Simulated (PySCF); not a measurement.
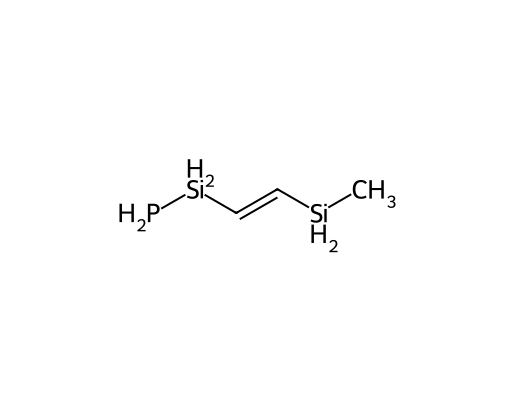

The drawing above gives the connectivity. The geometry was computed by an optimisation with GFN2-xTB. No frequency run is at hand to confirm it as a minimum.

What does the molecule look like in three dimensions?

The molecule is C₃H₁₁PSi₂. Its SMILES string is `C[SiH2]/C=C/[SiH2]P`. It has no ring. Among its groups: alkene, Si–H bond. Coordination: 1 C tetrahedral; 2 Si tetrahedral; 2 C trigonal planar; 1 P trigonal pyramidal.

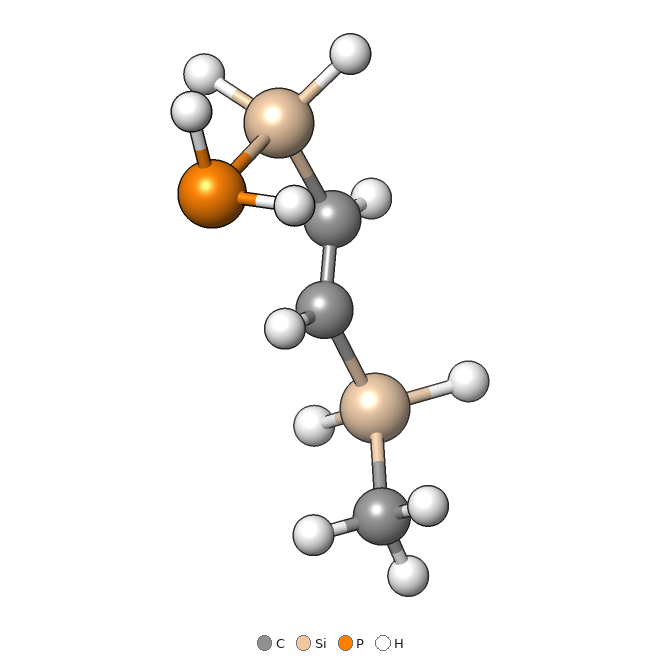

Time and hardware: the B3LYP/pcJ-1 indirect spin-spin coupling run behind this (17 atoms in its input) took 3.7 min of wall time on one thread of Arm Neoverse N1, with a peak memory of 1.3 GiB. The host was shared with other jobs.
